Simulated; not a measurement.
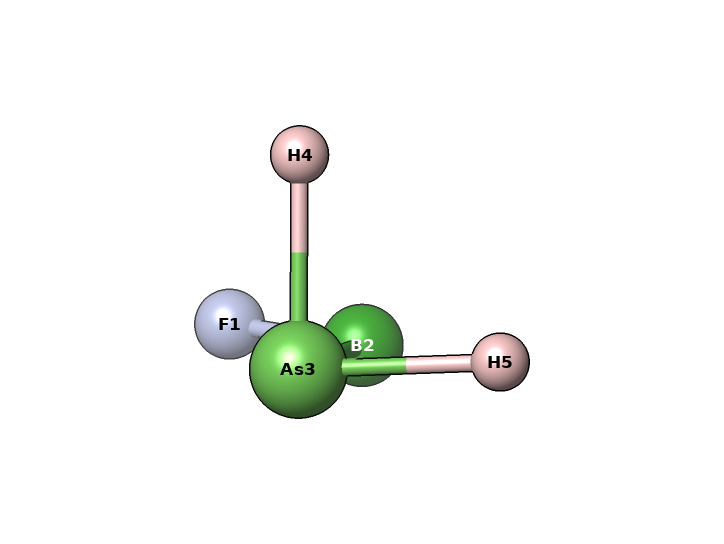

(Drawn from a calculation with the program.)

B2 lies behind As3. The molecule seen a little off the As3–B2 bond, As3 in front. Distant atoms are faded towards the background colour. State: neutral, doublet. Geometry: atoms displaced at random (about 0.015 Å) from a stationary point of GFN2-xTB.

What is the torsion angle H4–As3–B2–F1? The sign is positive where the front bond must turn clockwise to cover the back bond.

−86°, about perpendicular.

Time and hardware: the CCSD(T)/def2-TZVPP run behind this (5 atoms in its input) took 4 min on 4 threads (processor not recorded). The program was a development build.
